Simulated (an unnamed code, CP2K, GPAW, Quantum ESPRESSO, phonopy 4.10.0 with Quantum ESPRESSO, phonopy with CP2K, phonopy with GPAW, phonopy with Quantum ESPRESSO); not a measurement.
# HPbI (P3m1): modes at Γ in several programs

Wanted: relaxed cell and Γ modes of HPbI (P3m1), from more than one program.

Program: Quantum ESPRESSO 7.5. Level of theory: DFT PBEsol, scalar-relativistic, plane waves, PseudoDojo norm-conserving pseudopotentials (first level). Results are calculated unless marked as measured.

The structure was built from a prototype and need not be the compound's stable phase.

### Step 1. The starting structure

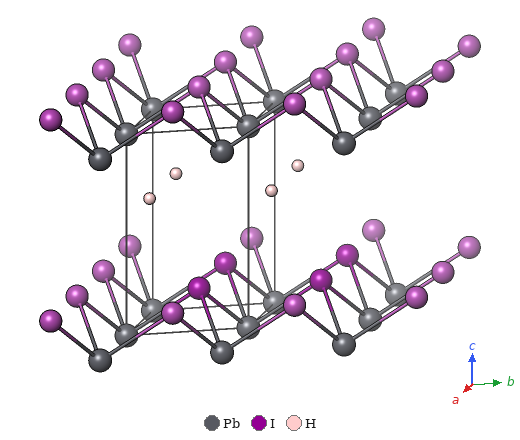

The starting structure, seen slightly off an axis (lead dark grey, iodine purple, hydrogen pink). 2×2×1 cells are drawn. Some periodic images of atoms are drawn too.

### Step 2. A probe with smearing

A cheap run with smearing and empty bands tells whether the crystal has a gap, which sets the smearing width and the k meshes later on.

This step: DFT PBEsol, scalar-relativistic, plane waves, PAW; PAW set soft_1 (unnamed code).

The input, input.yaml:

```yaml
crystal:
  lattice:
    - [4.22845721, 0.0, 0.0]
    - [-2.1142286, 3.66195136, 0.0]
    - [0.0, 0.0, 6.76553153]
  atoms:
    - { symbol: Pb, position: [0.0, 0.0, 0.0] }
    - { symbol: I, position: [0.33333333, 0.66666667, 0.25] }
    - { symbol: H, position: [0.66666667, 0.33333333, 0.75] }
kpoints:
  mp_grid: { grid: [6, 6, 4] }
hamiltonian:
  xc: pbesol
  pseudopotentials: { kind: paw, paw: { folder: soft_1 }, xc_functional: pbe }
scf:
  occupations: { method: gaussian, width: 0.1 }
output:
  forces: true
  stress: true
  eigenvalues: true
```

Started as:

```
dft run input.yaml --threads 4 --pin off --max-ram 9216MiB --backend cpu --events-out ev --progress --plain --runs-dir out
```

Numbers of over 12 decimals in the logs are rounded to 6 here.

The program printed:

```text
Engine: dft, aarch64-unknown-linux-gnu
Pseudopotentials: kind: paw
Pseudopotential: Pb, paw, valence charge 14, recommended cutoff 420 eV (normal), soft_1/Pb.paw
Pseudopotential: I, paw, valence charge 17, recommended cutoff 420 eV (normal), soft_1/I.paw
Pseudopotential: H, paw, valence charge 1, recommended cutoff 420 eV (normal), soft_1/H.paw
Functional definition: PBEsol
  exchange = pbesol_x
  correlation = pbesol_c
Crystal: 3 atoms, lattice volume = 104.760 Å³
Basis set: ecut = 420 eV, 2033 PW (Γ), exchange–correlation on 60×60×96 points (8 copies of the dense FFT grid, shifted against one another)
Bands: 20, of which v1, the nominal top of the filled ones, is band 16 counted from 1 (15 counted from 0)
Symmetry: 6 space group operations
Space group: P3m1 (ITA 156), of the structure as read, at distance tolerance 4.7e-5 Å
k-points: 24 of 144 (time reversal used)
[...]
E_ewald      = -2276.908738
  E_core_change = 0.474306  (= ΣΔE_core)
  E_smearing   = -0.000000  (= −TS)
  E_closure    = 0.000000  (closes the sum)
  Σ components = -19204.200906   (vs F -19204.200906, Δ=0.00e0)
--- Forces (eV/Å), atoms counted from 1 ---
  atom   1  Pb     0.00000000     0.00000000    -2.48855725
  atom   2  I     -0.00000000    -0.00000000     1.41808944
  atom   3  H      0.00000000     0.00000000     1.07056060
  max |Σ_I F_I| component: 9.28e-5 eV/Å
--- Stress (GPa, compression-positive) ---
        1.725475       0.000000      -0.000000
        0.000000       1.725475      -0.000000
       -0.000000      -0.000000       0.372570
  P = ⅓ Tr σ = 1.2745 GPa (12.745 kbar)
--- Band table (eV; the first three rows and the last of 24) ---
  k-point 0: bands = [... 12 lower, 1.3849, 1.7935, 1.7935, 3.8429, 6.6919, 7.0308, 7.0308, 10.2460]
  k-point 1: bands = [... 12 lower, 1.6371, 1.7949, 1.7949, 3.5788, 6.7418, 7.0337, 7.0337, 9.8784]
  k-point 2: bands = [... 12 lower, 1.7963, 1.7963, 1.9818, 3.2213, 6.7942, 7.0365, 7.0365, 9.6274]
  k-point 23: bands = [... 12 lower, -0.3501, 0.5856, 1.2987, 3.0911, 6.8772, 7.2247, 7.3831, 10.6341]
[key lines of the parts left out:]
SCF converged after 8 iterations
Free energy (F): -19204.200906 eV
Fermi energy:    4.965590 eV
```

The job ended after 1.3 s (4 threads of Arm Neoverse V2, shared host; peak memory 0.4 GiB; 4.5 s of CPU time).

Worked out from the results:

* pressure: 1.275 GPa
* gap on the k-mesh: 2.250 eV
* volume per atom: 34.92 Å³

A gap of 2.3 eV opens on this mesh, so the crystal is taken as an insulator; the start stands at 1.3 GPa.

### Step 3. Relaxing the cell, Quantum ESPRESSO PBEsol

A level has its own equilibrium cell, which is sought here; levels that aren't relaxed below take the first one's cell. Plane waves with PseudoDojo NC potentials: the basis doesn't move with the atoms and converges with the cutoff.

This step: DFT PBEsol, scalar-relativistic, plane waves, PseudoDojo norm-conserving pseudopotentials (Quantum ESPRESSO 7.5).

The input, relax.py:

```python
import os
import numpy as np
from ase.io import read, write
from ase.calculators.espresso import Espresso, EspressoProfile
from ase.constraints import FixSymmetry
from ase.optimize import BFGS
from ase.filters import FrechetCellFilter

def calculator(label):
    return Espresso(profile=EspressoProfile(command='mpirun -n 4 pw.x -nk 4', pseudo_dir=os.path.abspath('pseudo')), directory=label,
                    pseudopotentials={'Pb': 'Pb.upf', 'I': 'I.upf', 'H': 'H.upf'}, kpts=(6, 6, 4),
                    input_data=dict(ecutwfc=75.0, ecutrho=300.0, occupations='smearing', smearing='gaussian', degauss=0.002, conv_thr=1e-10,
                                    mixing_beta=0.7, electron_maxstep=200, tprnfor=True, tstress=True, disk_io='none'))

atoms = read('POSCAR')
atoms.set_constraint(FixSymmetry(atoms, symprec=1e-3))
atoms.calc = calculator('relax')
opt = BFGS(FrechetCellFilter(atoms), trajectory='relax.traj')
if not opt.run(fmax=0.002, steps=80):
    raise RuntimeError('relaxation not converged')
print('cell', atoms.cell.cellpar().round(4), 'volume per atom', round(atoms.get_volume() / len(atoms), 4))
```

The input, POSCAR:

```
Pb I  H 
 1.0000000000000000
     4.2284572100000002    0.0000000000000000    0.0000000000000000
    -2.1142286000000001    3.6619513600000002    0.0000000000000000
     0.0000000000000000    0.0000000000000000    6.7655315299999996
 Pb  I   H  
   1   1   1
Direct
  0.0000000000000000  0.0000000000000000  0.0000000000000000
  0.3333333300000000  0.6666666699999999  0.2500000000000000
  0.6666666700000000  0.3333333300000000  0.7500000000000000
```

Started as:

```
python relax.py
```

The program printed:

```text
[banners, grids, parts of the stress and lines that vanish by symmetry left out]
[clock times left out]
Step          Energy          fmax
BFGS:    0    -2279.190069        2.510411
BFGS:    1    -2279.319065        2.150356
BFGS:    2    -2279.706488        0.887371
BFGS:    3    -2279.774636        0.819465
[...]
BFGS:   27    -2280.426736        0.006343
BFGS:   28    -2280.426765        0.001078
cell [  4.0915   4.0915   4.8644  90.      90.     120.    ] volume per atom 23.5071
```

Step by step (22 of 29):

| step | energy less that of the first step (eV) | largest force (eV/Å) | volume (Å³) |
| --- | --- | --- | --- |
| 1 | 0.0000 | 2.5104 | 104.76 |
| 2 | -0.1290 | 2.1494 | 105.19 |
| 4 | -0.5846 | 0.7936 | 105.64 |
| 5 | -0.6752 | 0.8394 | 103.14 |
| 6 | -0.7777 | 0.8869 | 98.62 |
| 8 | -0.9798 | 0.3454 | 85.04 |
| 9 | -0.9950 | 0.1429 | 83.82 |
| 10 | -1.0021 | 0.0941 | 84.19 |
| 12 | -1.0132 | 0.1418 | 85.19 |
| 13 | -1.0293 | 0.1736 | 85.17 |
| 14 | -1.0475 | 0.2923 | 83.92 |
| 16 | -1.0904 | 0.5730 | 76.65 |
| 17 | -1.1132 | 0.5546 | 74.78 |
| 18 | -1.1377 | 0.4824 | 71.20 |
| 20 | -1.1571 | 0.4139 | 72.66 |
| 21 | -1.1684 | 0.4017 | 72.14 |
| 22 | -1.1859 | 0.3253 | 72.26 |
| 24 | -1.2228 | 0.1094 | 72.61 |
| 25 | -1.2294 | 0.0654 | 72.09 |
| 26 | -1.2340 | 0.0454 | 71.04 |
| 28 | -1.2367 | 0.0038 | 70.49 |
| 29 | -1.2367 | 0.0015 | 70.52 |

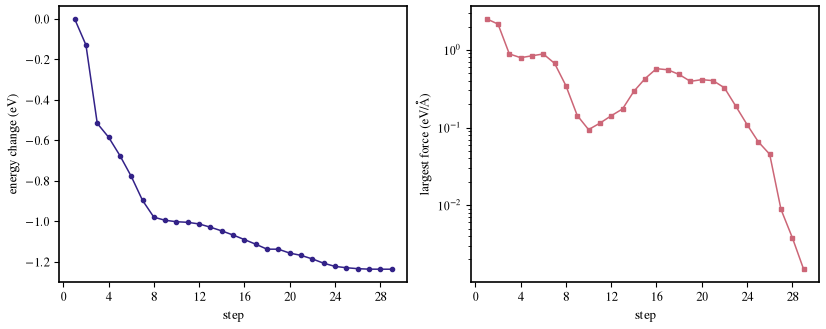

Energy and largest force along the relaxation.

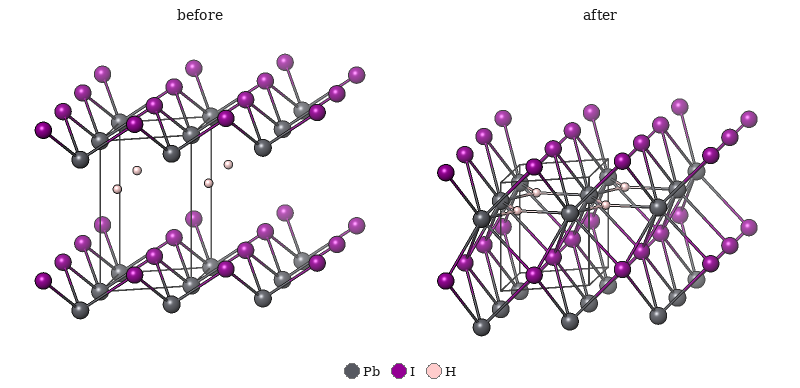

Before and after, at one scale.

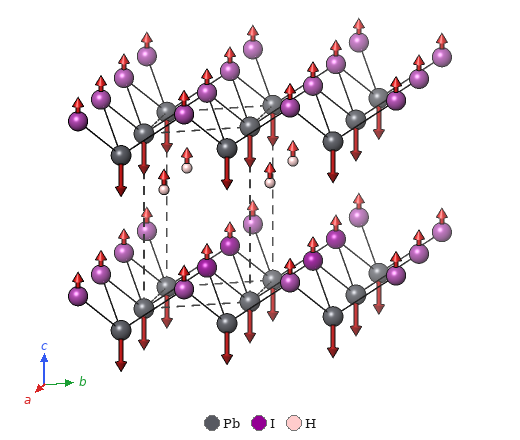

Displacements in the relaxation, exaggerated, measured against the changing cell; the longest in the cell stands for 0.82 Å. 2×2×1 cells are drawn. Some periodic images of atoms are drawn too.

| cell as run | before | after | change |
| --- | --- | --- | --- |
| a (Å) | 4.228 | 4.091 | -3.2 % |
| b (Å) | 4.228 | 4.091 | -3.2 % |
| c (Å) | 6.766 | 4.864 | -28.1 % |
| volume (Å³/atom) | 34.92 | 23.51 | -32.7 % |

The atoms that moved most (Å, as changes of fractional coordinates times the final cell):

| atom | dx | dy | dz | length |
| --- | --- | --- | --- | --- |
| Pb1 | 0.000 | 0.000 | -0.817 | 0.817 |
| H3 | 0.000 | 0.000 | 0.412 | 0.412 |
| I2 | 0.000 | 0.000 | 0.406 | 0.406 |

The relaxed structure:

```cif
data_structure
_symmetry_space_group_name_H-M 'P 1'
_symmetry_Int_Tables_number 1
_cell_length_a 4.0915
_cell_length_b 4.0915
_cell_length_c 4.8644
_cell_angle_alpha 90.000
_cell_angle_beta 90.000
_cell_angle_gamma 120.000
_cell_volume 70.52
loop_
_atom_site_label
_atom_site_type_symbol
_atom_site_fract_x
_atom_site_fract_y
_atom_site_fract_z
_atom_site_occupancy
Pb1 Pb 0.00000 0.00000 0.83196 1
I2 I 0.33333 0.66667 0.33339 1
H3 H 0.66667 0.33333 0.83465 1
```

Worked out from the results:

| Property | Result |
| --- | --- |
| volume per atom | 23.51 Å³ |

The cutoff is raised for this step, since the stress converges more slowly than the forces and a low one would shrink the cell.

### Step 4. Forces on displaced atoms, Quantum ESPRESSO PBEsol (own cell)

At the zone centre all cells move alike, so single atoms of the unit cell are moved, by 0.03 Å along the few directions that symmetry leaves unlike.

The input, forces.py:

```python
import os
import numpy as np
from ase.io import read, write
from ase.calculators.espresso import Espresso, EspressoProfile
from glob import glob

def calculator(label):
    return Espresso(profile=EspressoProfile(command='mpirun -n 4 pw.x -nk 4', pseudo_dir=os.path.abspath('pseudo')), directory=label,
                    pseudopotentials={'Pb': 'Pb.upf', 'I': 'I.upf', 'H': 'H.upf'}, kpts=(6, 6, 4),
                    input_data=dict(ecutwfc=64.0, ecutrho=256.0, occupations='smearing', smearing='gaussian', degauss=0.002, conv_thr=1e-10,
                                    mixing_beta=0.7, electron_maxstep=200, tprnfor=True, tstress=False, disk_io='none'))

forces = []
for name in sorted(glob('POSCAR-*')):
    atoms = read(name, format='vasp')
    atoms.calc = calculator(name.replace('POSCAR', 'disp'))
    forces.append(atoms.get_forces())
    print(name, 'energy', round(atoms.get_potential_energy(), 6), 'eV  largest force', round(float(abs(forces[-1]).max()), 5), 'eV/A', flush=True)
np.save('forces.npy', np.array(forces))
```

The input, POSCAR:

```
Pb I  H 
 1.0000000000000000
     4.0914799889864923    0.0000000000000000    0.0000000000000000
    -2.0457399944932462    3.5433256095379773    0.0000000000000000
     0.0000000000000000    0.0000000000000000    4.8644046999999997
 Pb  I   H  
   1   1   1
Direct
  0.0000000000000000  0.0000000000000000 -0.1680403000000000
  0.3333333333333333  0.6666666666666666  0.3333888000000000
  0.6666666666666666  0.3333333333333333  0.8346515000000000
```

The input, displace.py:

```python
import phonopy
from phonopy.interface.calculator import read_crystal_structure, write_supercells_with_displacements

cell, info = read_crystal_structure('POSCAR', interface_mode='vasp')
ph = phonopy.Phonopy(cell, supercell_matrix=[1, 1, 1], primitive_matrix='P')
ph.generate_displacements(distance=0.03)
write_supercells_with_displacements('vasp', ph.supercell, ph.supercells_with_displacements)
ph.save('phonopy_disp.yaml')
print(len(ph.supercells_with_displacements), 'displaced supercells of', len(ph.supercell), 'atoms')
```

Started as:

```
python displace.py
python forces.py
```

The program printed:

```text
POSCAR-001 energy -2280.424203 eV  largest force 0.01829 eV/A
POSCAR-002 energy -2280.424112 eV  largest force 0.01776 eV/A
POSCAR-003 energy -2280.423702 eV  largest force 0.03932 eV/A
POSCAR-004 energy -2280.423688 eV  largest force 0.03988 eV/A
POSCAR-005 energy -2280.423961 eV  largest force 0.02193 eV/A
POSCAR-006 energy -2280.424066 eV  largest force 0.02124 eV/A
```

The largest force components lie between 0.018 and 0.040 eV/Å.

### Step 5. Force constants by phonopy, Quantum ESPRESSO PBEsol (own cell)

Forces over shifts give the constants, symmetry fills in the rest, and the drift of the forces is removed so that the acoustic modes vanish at Γ.

The input, phonons.py:

```python
import numpy as np
import phonopy

ph = phonopy.load('phonopy_disp.yaml', produce_fc=False, is_nac=False)
f = np.load('forces.npy')
ph.forces = f - f.mean(axis=1, keepdims=True)
ph.produce_force_constants()
ph.symmetrize_force_constants()
ph.run_qpoints([[0, 0, 0]])
print('THz', np.round(ph.qpoints.frequencies[0], 3))
ph.set_irreps([0, 0, 0], degeneracy_tolerance=0.05)
ph.show_irreps()
```

Started as:

```
python phonons.py
```

The program printed:

```text
THz [-0.    -0.     0.     1.221  1.225  1.225 13.243 16.013 16.013]

-------------------------------
  Irreducible representations
-------------------------------
q-point: [0. 0. 0.]
Point group: 3m
Point group at q-point: 3m

Original rotation matrices:

     1         2         3         4         5         6
 --------  --------  --------  --------  --------  --------
  1  0  0   0 -1  0  -1  1  0   0 -1  0  -1  1  0   1  0  0
  0  1  0   1 -1  0  -1  0  0  -1  0  0   0  1  0   1 -1  0
  0  0  1   0  0  1   0  0  1   0  0  1   0  0  1   0  0  1

Transformation matrix:

 1.000 -0.000  0.000
 0.000  1.000  0.000
 0.000  0.000  1.000

Rotation matrices after transformation matrix:

     E        C3        C3        sgv       sgv       sgv
 --------  --------  --------  --------  --------  --------
  1  0  0   0 -1  0  -1  1  0   0 -1  0  -1  1  0   1  0  0
  0  1  0   1 -1  0  -1  0  0  -1  0  0   0  1  0   1 -1  0
  0  0  1   0  0  1   0  0  1   0  0  1   0  0  1   0  0  1

Character table:

  1 (  -0.000): Not found. Try adjusting tolerance value in IRREPS.
    ( 3,   0.0) ( 0,   0.0) ( 0,   0.0) ( 1,   0.0) ( 1,   0.0) ( 1,   0.0)

  4 (   1.221): Not found. Try adjusting tolerance value in IRREPS.
    ( 3,   0.0) ( 0,   0.0) ( 0,   0.0) ( 1,   0.0) ( 1,   0.0) ( 1,   0.0)

  7 (  13.243): A1
    ( 1,   0.0) ( 1,   0.0) ( 1,   0.0) ( 1,   0.0) ( 1,   0.0) ( 1,   0.0)

  8 (  16.013): E
    ( 2,   0.0) ( 1, 180.0) ( 1, 180.0) ( 0,   0.0) ( 0,   0.0) ( 0,   0.0)
```

Worked out from the results:

```
highest optical zone-centre mode (no LO-TO term) : 534.1 cm⁻¹
lowest optical zone-centre mode                  : 40.71 cm⁻¹
```

No LO-TO term; unit eigenvectors of the mass-weighted matrix. The modes at Γ (shares of kinetic energy by element, %):

| mode | frequency (cm⁻¹) | Pb % | I % | H % |
| --- | --- | --- | --- | --- |
| 1 | 0.0 | 62 | 38 | 0 |
| 2 | 0.0 | 62 | 38 | 0 |
| 3 | 0.0 | 62 | 38 | 0 |
| 4 | 40.7 | 38 | 61 | 1 |
| 5 | 40.9 | 38 | 62 | 0 |
| 6 | 40.9 | 38 | 62 | 0 |
| 7 | 441.7 | 0 | 1 | 99 |
| 8 | 534.1 | 0 | 1 | 99 |
| 9 | 534.1 | 0 | 1 | 99 |

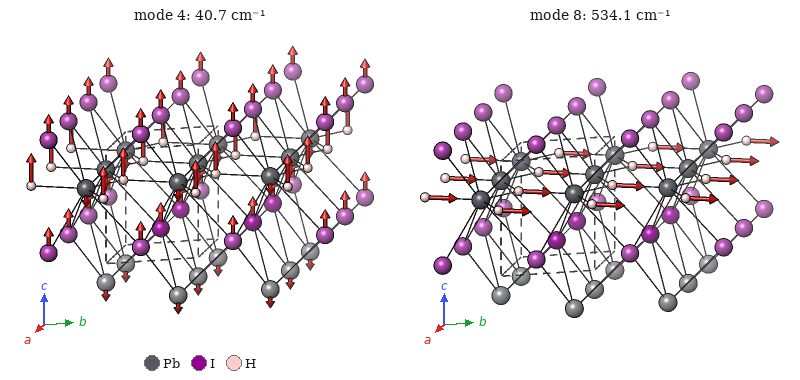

Displacement patterns of modes 4 and 8 at Γ; arrows are exaggerated. 2×2×1 cells are drawn. Some periodic images of atoms are drawn too.

The lowest optical mode at Γ lies at 41 cm⁻¹.

### Step 6. Atoms to rest in the given cell, CP2K PBEsol DZVP-MOLOPT-SR-GTH

The cell is kept, and the atoms are brought to rest at this level, so that the force constants belong to its own geometry. Gaussian orbitals (DZVP-MOLOPT-SR-GTH) carry the states and a plane-wave grid the density; both limit the forces.

This step: DFT PBEsol, Gaussian and plane waves, DZVP-MOLOPT-SR-GTH basis, GTH pseudopotentials (CP2K 2026.2).

The input, relax.py:

```python
import os
import numpy as np
from ase.io import read, write
from ase.units import Rydberg
from ase.calculators.cp2k import CP2K
from ase.constraints import FixSymmetry
from ase.optimize import BFGS

INP = '''&FORCE_EVAL
 &DFT
  &XC
   &XC_FUNCTIONAL 
    &PBE
     PARAMETRIZATION PBESOL
    &END
   &END
  &END
  &MGRID
   REL_CUTOFF 60
  &END
  &QS
   EPS_DEFAULT 1E-12
  &END
  &KPOINTS
   SCHEME MONKHORST-PACK 6 6 6
   GAMMA_CENTERED T
  &END
  &SCF
   EPS_SCF 2E-8
   SCF_GUESS ATOMIC
   ADDED_MOS 8
   &DIAGONALIZATION
   &END
   &MIXING
    METHOD BROYDEN_MIXING
    ALPHA 0.2
    NBUFFER 10
   &END
   &SMEAR
    METHOD FERMI_DIRAC
    ELECTRONIC_TEMPERATURE 300
   &END
  &END
 &END
&END'''

def calculator(label):
    return CP2K(command='mpirun -n 4 cp2k.psmp -s', label=label, xc=None, basis_set='DZVP-MOLOPT-SR-GTH', basis_set_file='BASIS_MOLOPT',
                potential_file='GTH_POTENTIALS', pseudo_potential='GTH-PBE', cutoff=800 * Rydberg, max_scf=200,
                stress_tensor=False, print_level='MEDIUM', inp=INP)

atoms = read('POSCAR')
atoms.set_constraint(FixSymmetry(atoms, symprec=1e-3))
atoms.calc = calculator('relax')
opt = BFGS(atoms, trajectory='relax.traj')
if not opt.run(fmax=0.002, steps=80):
    raise RuntimeError('relaxation not converged')
print('cell', atoms.cell.cellpar().round(4), 'volume per atom', round(atoms.get_volume() / len(atoms), 4))
```

POSCAR is that of step 4.

Started as:

```
python relax.py
```

The program printed:

```text
[clock times left out]
Step          Energy          fmax
BFGS:    0     -424.111106        0.011240
BFGS:    1     -424.111110        0.010951
BFGS:    2     -424.111179        0.000985
cell [  4.0915   4.0915   4.8644  90.      90.     120.    ] volume per atom 23.5071
```

The steps of the relaxation:

| step | energy less that of the first step (eV) | largest force (eV/Å) |
| --- | --- | --- |
| 1 | 0.0000 | 0.0112 |
| 2 | 0.0000 | 0.0110 |
| 3 | -0.0001 | 0.0010 |

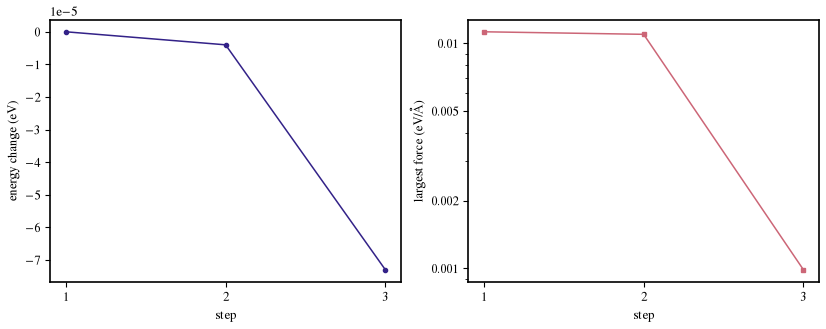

Energy and largest force along the relaxation.

The relaxed structure:

```xyz
3
Lattice="4.0915 0.0000 0.0000 -2.0457 3.5433 0.0000 0.0000 0.0000 4.8644" Properties=species:S:1:pos:R:3 pbc="T T T"
Pb    0.0000    0.0000   -0.8109
I     0.0000    2.3622    1.6218
H     2.0457    1.1811    4.0535
```

The symmetry went from P3m1 to P-6m2, so the modes below belong to that structure, in the cell as given.

### Step 7. Forces on displaced atoms, CP2K PBEsol DZVP-MOLOPT-SR-GTH

The input, forces.py:

```python
import os
import numpy as np
from ase.io import read, write
from ase.units import Rydberg
from ase.calculators.cp2k import CP2K
from glob import glob

INP = '''&FORCE_EVAL
 &DFT
  &XC
   &XC_FUNCTIONAL 
    &PBE
     PARAMETRIZATION PBESOL
    &END
   &END
  &END
  &MGRID
   REL_CUTOFF 60
  &END
  &QS
   EPS_DEFAULT 1E-12
  &END
  &KPOINTS
   SCHEME MONKHORST-PACK 6 6 6
   GAMMA_CENTERED T
  &END
  &SCF
   EPS_SCF 2E-8
   SCF_GUESS ATOMIC
   ADDED_MOS 8
   &DIAGONALIZATION
   &END
   &MIXING
    METHOD BROYDEN_MIXING
    ALPHA 0.2
    NBUFFER 10
   &END
   &SMEAR
    METHOD FERMI_DIRAC
    ELECTRONIC_TEMPERATURE 300
   &END
  &END
 &END
&END'''

def calculator(label):
    return CP2K(command='mpirun -n 4 cp2k.psmp -s', label=label, xc=None, basis_set='DZVP-MOLOPT-SR-GTH', basis_set_file='BASIS_MOLOPT',
                potential_file='GTH_POTENTIALS', pseudo_potential='GTH-PBE', cutoff=800 * Rydberg, max_scf=200,
                stress_tensor=False, print_level='MEDIUM', inp=INP)

forces = []
for name in sorted(glob('POSCAR-*')):
    atoms = read(name, format='vasp')
    atoms.calc = calculator(name.replace('POSCAR', 'disp'))
    forces.append(atoms.get_forces())
    print(name, 'energy', round(atoms.get_potential_energy(), 6), 'eV  largest force', round(float(abs(forces[-1]).max()), 5), 'eV/A', flush=True)
    atoms.calc.close()
np.save('forces.npy', np.array(forces))
```

The input, POSCAR:

```
Pb I  H 
 1.0000000000000000
     4.0914799889864932    0.0000000000000000    0.0000000000000000
    -2.0457399944932466    3.5433256095379777    0.0000000000000000
     0.0000000000000000    0.0000000000000000    4.8644046999999988
 Pb  I   H  
   1   1   1
Direct
  0.0000000000000000  0.0000000000000000 -0.1666666666666667
  0.3333333333333334  0.6666666666666667  0.3333333333333333
  0.6666666666666666  0.3333333333333334  0.8333333333333333
```

displace.py is that of step 4.

Started as:

```
python displace.py
python forces.py
```

The program printed:

```text
POSCAR-001 energy -424.110742 eV  largest force 0.03115 eV/A
POSCAR-002 energy -424.110299 eV  largest force 0.05242 eV/A
POSCAR-003 energy -424.110607 eV  largest force 0.03449 eV/A
```

Numbers from this step:

| Quantity | Value |
| --- | --- |
| net force left over, by displaced cell | 0, 4.00e-5, 0 eV/Å |

The largest force components lie between 0.031 and 0.052 eV/Å.

(Part 1 of 2 ends here.)

[Host names and launcher messages were left out of these logs when they were recorded.]

[Logs are printed without paths, hosts, clocks, repeated set-up lines and the standing remarks that a program may print on its own settings, such as how far it seeks lower states.]

[Hosts, paths, dates, database ids (printed as entryN), source tags and the programs' standing remarks are cut or masked in the printed files.]
